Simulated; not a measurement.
## Electronic structure of CH$_{3}$BCl$_{2}$Ge (SMILES ClB[CH2][Ge][Cl]) in real space

Input

```
crystal:
  periodic: [false, false, false]
  atoms:
    - {symbol: C, position_ang: [-2.184121, 0.409315, -0.439859]}
    - {symbol: B, position_ang: [-0.713527, 0.192091, -0.814236]}
    - {symbol: Cl, position_ang: [0.578948, 0.441632, 0.352223]}
    - {symbol: Cl, position_ang: [-2.053501, -1.671505, 1.994294]}
    - {symbol: Ge, position_ang: [-3.128484, -1.310605, 0.099960]}
    - {symbol: H, position_ang: [-0.376861, -0.200484, -1.896788]}
    - {symbol: H, position_ang: [-2.778426, 0.753188, -1.298141]}
    - {symbol: H, position_ang: [-2.326613, 1.063159, 0.433645]}
basis:
  gaussian: {orbitals: def2-TZVPD}
output: {forces: true, orbitals: {seedname: orbitals}}
hamiltonian: {xc: {name: PBE0}}
```

Run with:

```sh
dft run input.yaml --threads 2 --pin off --max-ram 4350MiB --events-out events.jsonl --progress --plain --runs-dir runs
```

Geometry: PBE0-D3(BJ)/pcseg-1.

Method: isolated molecule in a Gaussian basis; Kohn-Sham density functional theory, functional PBE0.

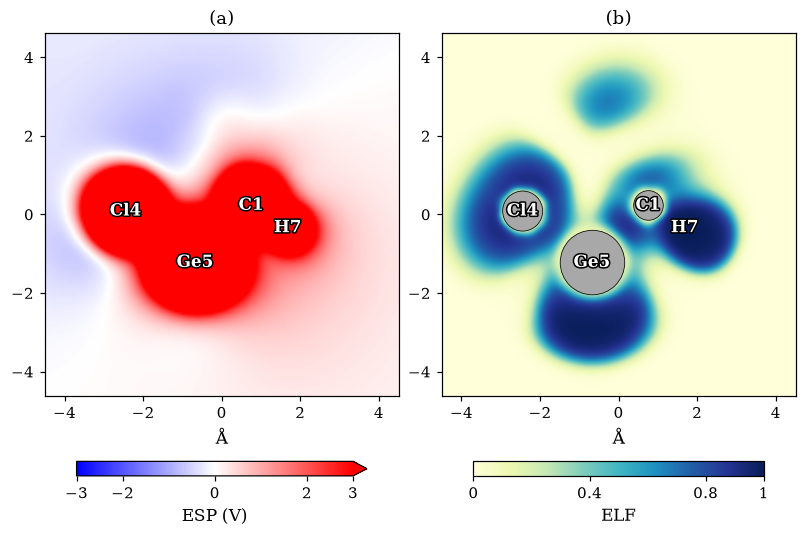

Figure 1. (a) electrostatic potential; (b) ELF on the plane of atoms C1, Ge5 and Cl4. Grey discs cover the atomic cores in the ELF map.

Q: Read the bonding off the picture.

A: Atoms in the plane: C, Cl, Ge and H.
C–Ge (2.04 Å): the ELF peaks at about 0.90 in the valence shell of C, 0.8 Å from its nucleus, and is about 0.65 at the midpoint.
Ge–Cl (2.21 Å): the ELF peaks at about 0.80 in the valence shell of Cl, 0.8 Å from its nucleus, and is about 0.65 at the midpoint.
C–H (1.10 Å): the ELF climbs to about 1 towards the hydrogen, as it does in any bond to H; an ordinary covalent bond to hydrogen.
The ELF also peaks beside Cl4, away from the bonds: lone-pair regions.
In this plane, outside the dense part of the molecule, the potential is most negative (−0.8 V) near Cl4.

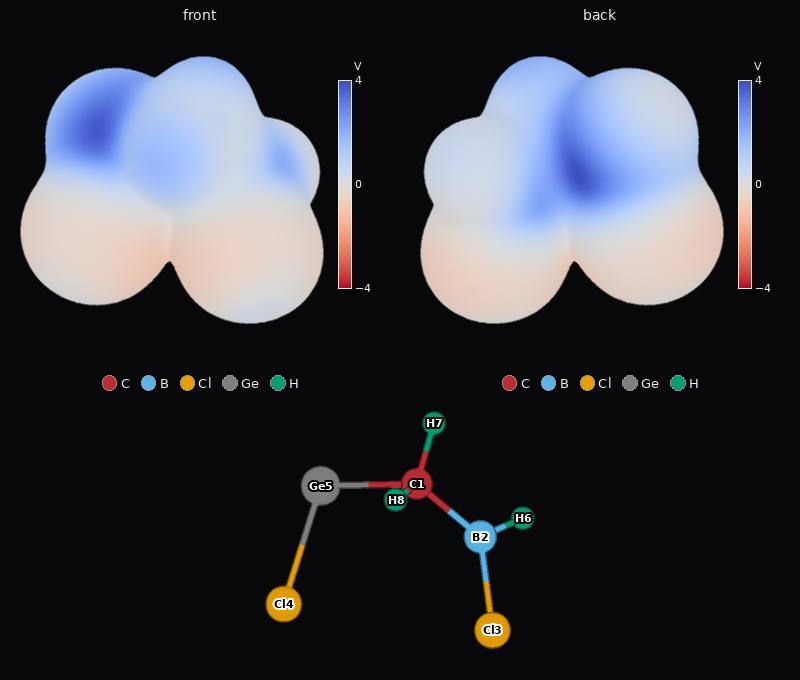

Figure 2. The electrostatic potential painted on the density surface at 0.004 e/bohr³, seen from the front and from behind; red is negative and blue positive. The bare structure is drawn below in the same view.

Q: Which sites attract a positive test charge, and which a negative one?

A: A positive charge is drawn to the negative regions and a negative charge to the positive ones. The most negative region (about −0.8 V) lies over Cl3 and Cl4, the most positive (about +3.7 V) over Ge5. Cl3 shows a σ-hole: about +0.3 V at the tip opposite its bond, against about −0.5 V on its flanks.

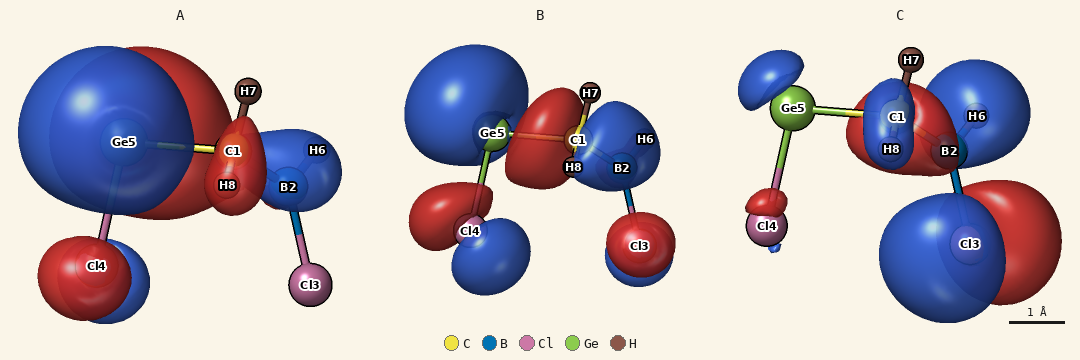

Figure 3. Three frontier orbitals at ±0.08 Å⁻³ᐟ² (red and blue are the two phases), in no order.

Q: Order the three orbitals by energy and name them.

A: C is the HOMO−1 (−8.53 eV). Its weight (Hirshfeld) is mainly on Cl3 (about 65 %), B2 (about 10 %), H6 (about 10 %) and C1 (about 5 %). B is the HOMO (−7.26 eV). By Hirshfeld shares it lies mainly on Ge5 (about 45 %), C1 (about 20 %), Cl4 (about 15 %) and Cl3 (about 5 %). A is the LUMO (−3.15 eV). It lies mainly on Ge5 (about 75 %) and Cl4 (about 10 %).

Q: What is the HOMO–LUMO gap?

A: 4.11 eV between the orbital energies.

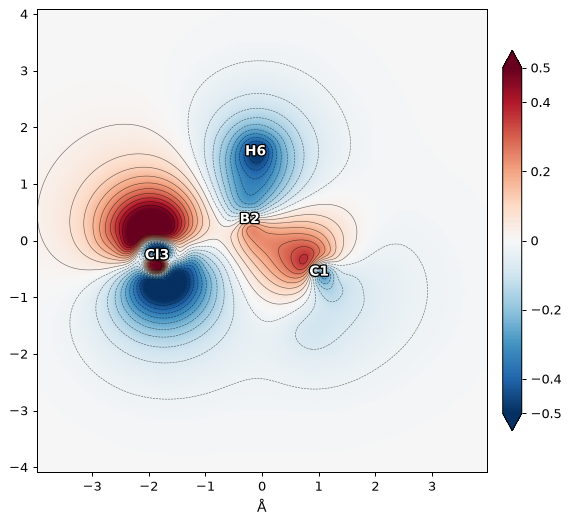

Figure 4. The HOMO−1 on the plane of atoms C1, B2 and H6 (values in Å⁻³ᐟ²; the overall sign is arbitrary).

Q: Describe this orbital and give its energy.

A: It lies mainly on Cl3 (about 65 %), B2 (about 10 %), H6 (about 10 %) and C1 (about 5 %). Its energy is −8.53 eV.

Timing: the run behind this (8 atoms in its input) took 14 s of wall time on 2 threads of Intel Xeon Platinum 8259CL (Skylake/Cascade Lake). The host was shared, so the time is rough. The program was a development build.
